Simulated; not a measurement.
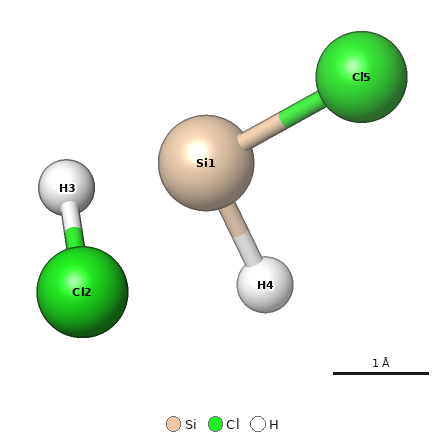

Figure 1. The structure as given in the input (ball-and-stick view, seen at a tilt; atoms are numbered from 1 in the order of the input).

## Run report: SiH₂Cl₂, molecular dynamics (part 1 of 3)

SiH₂Cl₂, computed with RKS PBE/def2-SVP.

It belongs to a series of runs on one base structure; here: dynamics from the highest image of the converged band. Figures and captions count atoms from 1; the log counts them from 0 in places.

## Output
```
Engine: dft, x86_64-unknown-linux-gnu
Functional definition: PBE
  parameter kappa = 0.804
  parameter beta = 0.06672455060314922
  exchange = pbe_x(kappa = kappa, mu = beta*pi^2/3)
  correlation = pbe_c(beta = beta)
702 factors; their error is unknown
mean field evaluation 1: about -32929.9680 eV, gradient 1.2e1 eV
mean field evaluation 2: about -32929.6701 eV, gradient 1.6e1 eV
mean field evaluation 4: about -32930.4680 eV, gradient 1.4e0 eV
mean field evaluation 8: about -32930.4756 eV, gradient 2.1e-2 eV
mean field evaluation 16: about -32930.4202 eV, gradient 5.7e-5 eV
mean field -32930.42023413 eV, -1210.1706225639 hartree, gradient 5.7e-5 eV, S^2 0.000000; 0 other end points of the search recorded, 0 dependent functions left out
the calculation of the forces begins
reference -32930.42025969 eV, -1210.1706235032 hartree; 25, 25 occupied and 39, 39 virtual orbitals, 702 factors
md step     0: t =     0.00 fs  T =   300.0 K  F+E_penalty+E_count = -32930.42023413 eV  E_kin = 0.116334 eV  conserved = -32930.30390014 eV  (24 SCF iters)
these checks for a lower state are left out or cut short: starts, cluster_reference, orbital_swaps, neighbouring_geometries, increment
702 factors; their error is unknown
mean field -32930.41902096 eV, -1210.1705779807 hartree, gradient 1.6e-5 eV, S^2 0.000000; 0 other end points of the search recorded, 0 dependent functions left out
the calculation of the forces begins
reference -32930.41904658 eV, -1210.1705789220 hartree; 25, 25 occupied and 39, 39 virtual orbitals, 702 factors
md step     1: t =     0.50 fs  T =   296.9 K  F+E_penalty+E_count = -32930.41902096 eV  E_kin = 0.115141 eV  conserved = -32930.30387971 eV  (29 SCF iters)
[... from here on the SCF iterations and repeated set-up lines of each step are left out, up to the last step ...]
md step     2: t =     1.00 fs  T =   287.6 K  F+E_penalty+E_count = -32930.41535752 eV  E_kin = 0.111514 eV  conserved = -32930.30384381 eV  (28 SCF iters)
md step     3: t =     1.50 fs  T =   273.3 K  F+E_penalty+E_count = -32930.40976840 eV  E_kin = 0.105969 eV  conserved = -32930.30379927 eV  (30 SCF iters)
md step     4: t =     2.00 fs  T =   255.8 K  F+E_penalty+E_count = -32930.40292809 eV  E_kin = 0.099176 eV  conserved = -32930.30375210 eV  (29 SCF iters)
md step     5: t =     2.50 fs  T =   236.9 K  F+E_penalty+E_count = -32930.39556444 eV  E_kin = 0.091857 eV  conserved = -32930.30370745 eV  (29 SCF iters)
md step     6: t =     3.00 fs  T =   218.4 K  F+E_penalty+E_count = -32930.38837334 eV  E_kin = 0.084704 eV  conserved = -32930.30366948 eV  (29 SCF iters)
md step     7: t =     3.50 fs  T =   201.9 K  F+E_penalty+E_count = -32930.38195046 eV  E_kin = 0.078309 eV  conserved = -32930.30364102 eV  (29 SCF iters)
md step     8: t =     4.00 fs  T =   188.6 K  F+E_penalty+E_count = -32930.37674231 eV  E_kin = 0.073118 eV  conserved = -32930.30362427 eV  (28 SCF iters)
md step     9: t =     4.50 fs  T =   179.0 K  F+E_penalty+E_count = -32930.37301356 eV  E_kin = 0.069394 eV  conserved = -32930.30361997 eV  (29 SCF iters)
md step    10: t =     5.00 fs  T =   173.3 K  F+E_penalty+E_count = -32930.37083212 eV  E_kin = 0.067204 eV  conserved = -32930.30362825 eV  (29 SCF iters)
md step    11: t =     5.50 fs  T =   171.3 K  F+E_penalty+E_count = -32930.37006764 eV  E_kin = 0.066420 eV  conserved = -32930.30364807 eV  (28 SCF iters)
md step    12: t =     6.00 fs  T =   172.1 K  F+E_penalty+E_count = -32930.37040614 eV  E_kin = 0.066728 eV  conserved = -32930.30367782 eV  (28 SCF iters)
md step    13: t =     6.50 fs  T =   174.5 K  F+E_penalty+E_count = -32930.37137861 eV  E_kin = 0.067664 eV  conserved = -32930.30371474 eV  (28 SCF iters)
md step    14: t =     7.00 fs  T =   177.0 K  F+E_penalty+E_count = -32930.37240664 eV  E_kin = 0.068652 eV  conserved = -32930.30375505 eV  (29 SCF iters)
md step    15: t =     7.50 fs  T =   178.1 K  F+E_penalty+E_count = -32930.37286448 eV  E_kin = 0.069071 eV  conserved = -32930.30379388 eV  (27 SCF iters)
md step    16: t =     8.00 fs  T =   176.2 K  F+E_penalty+E_count = -32930.37215693 eV  E_kin = 0.068331 eV  conserved = -32930.30382578 eV  (25 SCF iters)
md step    17: t =     8.50 fs  T =   170.1 K  F+E_penalty+E_count = -32930.36980749 eV  E_kin = 0.065962 eV  conserved = -32930.30384519 eV  (28 SCF iters)
md step    18: t =     9.00 fs  T =   159.1 K  F+E_penalty+E_count = -32930.36554689 eV  E_kin = 0.061700 eV  conserved = -32930.30384662 eV  (28 SCF iters)
md step    19: t =     9.50 fs  T =   143.3 K  F+E_penalty+E_count = -32930.35939013 eV  E_kin = 0.055563 eV  conserved = -32930.30382732 eV  (28 SCF iters)
md step    20: t =    10.00 fs  T =   123.5 K  F+E_penalty+E_count = -32930.35167791 eV  E_kin = 0.047891 eV  conserved = -32930.30378725 eV  (28 SCF iters)
md step    21: t =    10.50 fs  T =   101.4 K  F+E_penalty+E_count = -32930.34306904 eV  E_kin = 0.039337 eV  conserved = -32930.30373158 eV  (28 SCF iters)
md step    22: t =    11.00 fs  T =    79.4 K  F+E_penalty+E_count = -32930.33446430 eV  E_kin = 0.030796 eV  conserved = -32930.30366859 eV  (28 SCF iters)
md step    23: t =    11.50 fs  T =    60.0 K  F+E_penalty+E_count = -32930.32687009 eV  E_kin = 0.023260 eV  conserved = -32930.30360974 eV  (28 SCF iters)
md step    24: t =    12.00 fs  T =    45.5 K  F+E_penalty+E_count = -32930.32121781 eV  E_kin = 0.017651 eV  conserved = -32930.30356724 eV  (28 SCF iters)
md step    25: t =    12.50 fs  T =    37.7 K  F+E_penalty+E_count = -32930.31817811 eV  E_kin = 0.014628 eV  conserved = -32930.30355018 eV  (22 SCF iters)
md step    26: t =    13.00 fs  T =    37.3 K  F+E_penalty+E_count = -32930.31801934 eV  E_kin = 0.014457 eV  conserved = -32930.30356242 eV  (22 SCF iters)
md step    27: t =    13.50 fs  T =    43.7 K  F+E_penalty+E_count = -32930.32054880 eV  E_kin = 0.016948 eV  conserved = -32930.30360117 eV  (21 SCF iters)
md step    28: t =    14.00 fs  T =    55.4 K  F+E_penalty+E_count = -32930.32515555 eV  E_kin = 0.021498 eV  conserved = -32930.30365784 eV  (29 SCF iters)
md step    29: t =    14.50 fs  T =    70.2 K  F+E_penalty+E_count = -32930.33094247 eV  E_kin = 0.027222 eV  conserved = -32930.30372043 eV  (28 SCF iters)
md step    30: t =    15.00 fs  T =    85.4 K  F+E_penalty+E_count = -32930.33691101 eV  E_kin = 0.033134 eV  conserved = -32930.30377705 eV  (28 SCF iters)
md step    31: t =    15.50 fs  T =    98.8 K  F+E_penalty+E_count = -32930.34214900 eV  E_kin = 0.038330 eV  conserved = -32930.30381856 eV  (28 SCF iters)
md step    32: t =    16.00 fs  T =   108.7 K  F+E_penalty+E_count = -32930.34597917 eV  E_kin = 0.042140 eV  conserved = -32930.30383896 eV  (28 SCF iters)
md step    33: t =    16.50 fs  T =   114.0 K  F+E_penalty+E_count = -32930.34804691 eV  E_kin = 0.044209 eV  conserved = -32930.30383784 eV  (28 SCF iters)
md step    34: t =    17.00 fs  T =   114.8 K  F+E_penalty+E_count = -32930.34833543 eV  E_kin = 0.044518 eV  conserved = -32930.30381777 eV  (28 SCF iters)
md step    35: t =    17.50 fs  T =   111.8 K  F+E_penalty+E_count = -32930.34712688 eV  E_kin = 0.043342 eV  conserved = -32930.30378441 eV  (26 SCF iters)
md step    36: t =    18.00 fs  T =   106.2 K  F+E_penalty+E_count = -32930.34492302 eV  E_kin = 0.041179 eV  conserved = -32930.30374370 eV  (28 SCF iters)
md step    37: t =    18.50 fs  T =    99.7 K  F+E_penalty+E_count = -32930.34235106 eV  E_kin = 0.038650 eV  conserved = -32930.30370149 eV  (28 SCF iters)
md step    38: t =    19.00 fs  T =    93.9 K  F+E_penalty+E_count = -32930.34006889 eV  E_kin = 0.036406 eV  conserved = -32930.30366304 eV  (28 SCF iters)
md step    39: t =    19.50 fs  T =    90.4 K  F+E_penalty+E_count = -32930.33868113 eV  E_kin = 0.035049 eV  conserved = -32930.30363237 eV  (23 SCF iters)
md step    40: t =    20.00 fs  T =    90.4 K  F+E_penalty+E_count = -32930.33867284 eV  E_kin = 0.035061 eV  conserved = -32930.30361232 eV  (22 SCF iters)
md step    41: t =    20.50 fs  T =    94.8 K  F+E_penalty+E_count = -32930.34036255 eV  E_kin = 0.036758 eV  conserved = -32930.30360451 eV  (21 SCF iters)
md step    42: t =    21.00 fs  T =   103.8 K  F+E_penalty+E_count = -32930.34387452 eV  E_kin = 0.040265 eV  conserved = -32930.30360949 eV  (21 SCF iters)
md step    43: t =    21.50 fs  T =   117.3 K  F+E_penalty+E_count = -32930.34912915 eV  E_kin = 0.045502 eV  conserved = -32930.30362679 eV  (21 SCF iters)
md step    44: t =    22.00 fs  T =   134.6 K  F+E_penalty+E_count = -32930.35585050 eV  E_kin = 0.052196 eV  conserved = -32930.30365497 eV  (28 SCF iters)
md step    45: t =    22.50 fs  T =   154.5 K  F+E_penalty+E_count = -32930.36358991 eV  E_kin = 0.059898 eV  conserved = -32930.30369175 eV  (29 SCF iters)
md step    46: t =    23.00 fs  T =   175.4 K  F+E_penalty+E_count = -32930.37176492 eV  E_kin = 0.068031 eV  conserved = -32930.30373366 eV  (28 SCF iters)
md step    47: t =    23.50 fs  T =   195.8 K  F+E_penalty+E_count = -32930.37971402 eV  E_kin = 0.075937 eV  conserved = -32930.30377664 eV  (29 SCF iters)
md step    48: t =    24.00 fs  T =   213.9 K  F+E_penalty+E_count = -32930.38676372 eV  E_kin = 0.082948 eV  conserved = -32930.30381584 eV  (28 SCF iters)
md step    49: t =    24.50 fs  T =   228.1 K  F+E_penalty+E_count = -32930.39230639 eV  E_kin = 0.088460 eV  conserved = -32930.30384623 eV  (28 SCF iters)
md step    50: t =    25.00 fs  T =   237.3 K  F+E_penalty+E_count = -32930.39588147 eV  E_kin = 0.092018 eV  conserved = -32930.30386316 eV  (28 SCF iters)
md step    51: t =    25.50 fs  T =   240.8 K  F+E_penalty+E_count = -32930.39725000 eV  E_kin = 0.093388 eV  conserved = -32930.30386240 eV  (28 SCF iters)
md step    52: t =    26.00 fs  T =   238.8 K  F+E_penalty+E_count = -32930.39645248 eV  E_kin = 0.092610 eV  conserved = -32930.30384256 eV  (28 SCF iters)
md step    53: t =    26.50 fs  T =   232.2 K  F+E_penalty+E_count = -32930.39383002 eV  E_kin = 0.090025 eV  conserved = -32930.30380476 eV  (28 SCF iters)
md step    54: t =    27.00 fs  T =   222.4 K  F+E_penalty+E_count = -32930.39000032 eV  E_kin = 0.086246 eV  conserved = -32930.30375434 eV  (28 SCF iters)
md step    55: t =    27.50 fs  T =   211.7 K  F+E_penalty+E_count = -32930.38577601 eV  E_kin = 0.082077 eV  conserved = -32930.30369931 eV  (25 SCF iters)
md step    56: t =    28.00 fs  T =   202.1 K  F+E_penalty+E_count = -32930.38203481 eV  E_kin = 0.078385 eV  conserved = -32930.30364994 eV  (28 SCF iters)
md step    57: t =    28.50 fs  T =   195.8 K  F+E_penalty+E_count = -32930.37955847 eV  E_kin = 0.075942 eV  conserved = -32930.30361637 eV  (27 SCF iters)
md step    58: t =    29.00 fs  T =   194.1 K  F+E_penalty+E_count = -32930.37887552 eV  E_kin = 0.075270 eV  conserved = -32930.30360600 eV  (28 SCF iters)
md step    59: t =    29.50 fs  T =   197.3 K  F+E_penalty+E_count = -32930.38014764 eV  E_kin = 0.076526 eV  conserved = -32930.30362127 eV  (28 SCF iters)
md step    60: t =    30.00 fs  T =   204.9 K  F+E_penalty+E_count = -32930.38313196 eV  E_kin = 0.079473 eV  conserved = -32930.30365891 eV  (28 SCF iters)
md step    61: t =    30.50 fs  T =   215.4 K  F+E_penalty+E_count = -32930.38723194 eV  E_kin = 0.083521 eV  conserved = -32930.30371070 eV  (27 SCF iters)
md step    62: t =    31.00 fs  T =   226.6 K  F+E_penalty+E_count = -32930.39162380 eV  E_kin = 0.087858 eV  conserved = -32930.30376583 eV  (28 SCF iters)
md step    63: t =    31.50 fs  T =   236.2 K  F+E_penalty+E_count = -32930.39542418 eV  E_kin = 0.091611 eV  conserved = -32930.30381367 eV  (28 SCF iters)
md step    64: t =    32.00 fs  T =   242.4 K  F+E_penalty+E_count = -32930.39785666 eV  E_kin = 0.094010 eV  conserved = -32930.30384655 eV  (28 SCF iters)
md step    65: t =    32.50 fs  T =   243.7 K  F+E_penalty+E_count = -32930.39837856 eV  E_kin = 0.094519 eV  conserved = -32930.30385946 eV  (29 SCF iters)
md step    66: t =    33.00 fs  T =   239.6 K  F+E_penalty+E_count = -32930.39675251 eV  E_kin = 0.092900 eV  conserved = -32930.30385255 eV  (29 SCF iters)
md step    67: t =    33.50 fs  T =   230.1 K  F+E_penalty+E_count = -32930.39305262 eV  E_kin = 0.089224 eV  conserved = -32930.30382858 eV  (28 SCF iters)
md step    68: t =    34.00 fs  T =   216.2 K  F+E_penalty+E_count = -32930.38762321 eV  E_kin = 0.083830 eV  conserved = -32930.30379296 eV  (29 SCF iters)
md step    69: t =    34.50 fs  T =   199.2 K  F+E_penalty+E_count = -32930.38100332 eV  E_kin = 0.077252 eV  conserved = -32930.30375110 eV  (28 SCF iters)
md step    70: t =    35.00 fs  T =   180.9 K  F+E_penalty+E_count = -32930.37384002 eV  E_kin = 0.070132 eV  conserved = -32930.30370826 eV  (29 SCF iters)
md step    71: t =    35.50 fs  T =   162.8 K  F+E_penalty+E_count = -32930.36680250 eV  E_kin = 0.063133 eV  conserved = -32930.30366901 eV  (29 SCF iters)
md step    72: t =    36.00 fs  T =   146.7 K  F+E_penalty+E_count = -32930.36050751 eV  E_kin = 0.056870 eV  conserved = -32930.30363728 eV  (28 SCF iters)
md step    73: t =    36.50 fs  T =   133.7 K  F+E_penalty+E_count = -32930.35545929 eV  E_kin = 0.051844 eV  conserved = -32930.30361537 eV  (25 SCF iters)
md step    74: t =    37.00 fs  T =   124.8 K  F+E_penalty+E_count = -32930.35200819 eV  E_kin = 0.048404 eV  conserved = -32930.30360469 eV  (23 SCF iters)
md step    75: t =    37.50 fs  T =   120.5 K  F+E_penalty+E_count = -32930.35032508 eV  E_kin = 0.046719 eV  conserved = -32930.30360591 eV  (23 SCF iters)
md step    76: t =    38.00 fs  T =   120.6 K  F+E_penalty+E_count = -32930.35039071 eV  E_kin = 0.046772 eV  conserved = -32930.30361880 eV  (23 SCF iters)
md step    77: t =    38.50 fs  T =   124.7 K  F+E_penalty+E_count = -32930.35199985 eV  E_kin = 0.048358 eV  conserved = -32930.30364226 eV  (31 SCF iters)
md step    78: t =    39.00 fs  T =   131.8 K  F+E_penalty+E_count = -32930.35477970 eV  E_kin = 0.051105 eV  conserved = -32930.30367444 eV  (29 SCF iters)
md step    79: t =    39.50 fs  T =   140.6 K  F+E_penalty+E_count = -32930.35822259 eV  E_kin = 0.054510 eV  conserved = -32930.30371212 eV  (29 SCF iters)
md step    80: t =    40.00 fs  T =   149.5 K  F+E_penalty+E_count = -32930.36173559 eV  E_kin = 0.057984 eV  conserved = -32930.30375147 eV  (30 SCF iters)
md step    81: t =    40.50 fs  T =   157.1 K  F+E_penalty+E_count = -32930.36470471 eV  E_kin = 0.060917 eV  conserved = -32930.30378809 eV  (29 SCF iters)
md step    82: t =    41.00 fs  T =   161.8 K  F+E_penalty+E_count = -32930.36657132 eV  E_kin = 0.062755 eV  conserved = -32930.30381615 eV  (29 SCF iters)
md step    83: t =    41.50 fs  T =   162.7 K  F+E_penalty+E_count = -32930.36691812 eV  E_kin = 0.063088 eV  conserved = -32930.30383021 eV  (30 SCF iters)
md step    84: t =    42.00 fs  T =   159.2 K  F+E_penalty+E_count = -32930.36555043 eV  E_kin = 0.061724 eV  conserved = -32930.30382642 eV  (28 SCF iters)
md step    85: t =    42.50 fs  T =   151.5 K  F+E_penalty+E_count = -32930.36255663 eV  E_kin = 0.058754 eV  conserved = -32930.30380269 eV  (29 SCF iters)
md step    86: t =    43.00 fs  T =   140.7 K  F+E_penalty+E_count = -32930.35833303 eV  E_kin = 0.054572 eV  conserved = -32930.30376151 eV  (29 SCF iters)
md step    87: t =    43.50 fs  T =   128.5 K  F+E_penalty+E_count = -32930.35354973 eV  E_kin = 0.049841 eV  conserved = -32930.30370832 eV  (29 SCF iters)
md step    88: t =    44.00 fs  T =   117.1 K  F+E_penalty+E_count = -32930.34905788 eV  E_kin = 0.045405 eV  conserved = -32930.30365257 eV  (28 SCF iters)
md step    89: t =    44.50 fs  T =   108.7 K  F+E_penalty+E_count = -32930.34574161 eV  E_kin = 0.042136 eV  conserved = -32930.30360538 eV  (29 SCF iters)
md step    90: t =    45.00 fs  T =   105.1 K  F+E_penalty+E_count = -32930.34434492 eV  E_kin = 0.040768 eV  conserved = -32930.30357696 eV  (29 SCF iters)
md step    91: t =    45.50 fs  T =   107.6 K  F+E_penalty+E_count = -32930.34531429 eV  E_kin = 0.041741 eV  conserved = -32930.30357374 eV  (26 SCF iters)
md step    92: t =    46.00 fs  T =   116.3 K  F+E_penalty+E_count = -32930.34870011 eV  E_kin = 0.045104 eV  conserved = -32930.30359646 eV  (21 SCF iters)
md step    93: t =    46.50 fs  T =   130.2 K  F+E_penalty+E_count = -32930.35414518 eV  E_kin = 0.050505 eV  conserved = -32930.30363986 eV  (29 SCF iters)
md step    94: t =    47.00 fs  T =   147.7 K  F+E_penalty+E_count = -32930.36096380 eV  E_kin = 0.057269 eV  conserved = -32930.30369481 eV  (29 SCF iters)
md step    95: t =    47.50 fs  T =   166.4 K  F+E_penalty+E_count = -32930.36828559 eV  E_kin = 0.064535 eV  conserved = -32930.30375022 eV  (29 SCF iters)
md step    96: t =    48.00 fs  T =   184.2 K  F+E_penalty+E_count = -32930.37522619 eV  E_kin = 0.071429 eV  conserved = -32930.30379674 eV  (28 SCF iters)
```

The PBE/def2-SVP dynamics run behind this (5 atoms in its input) took 2.3 min (wall time) on one thread of Intel Xeon 6975P-C (Granite Rapids), with a peak memory of 0.11 GiB. The command was `dft run input.yaml --threads 1 --pin off --max-ram 2048MiB --backend cpu --events-out ev --progress --plain --runs-dir out`. The host was shared, and the program was a development build.
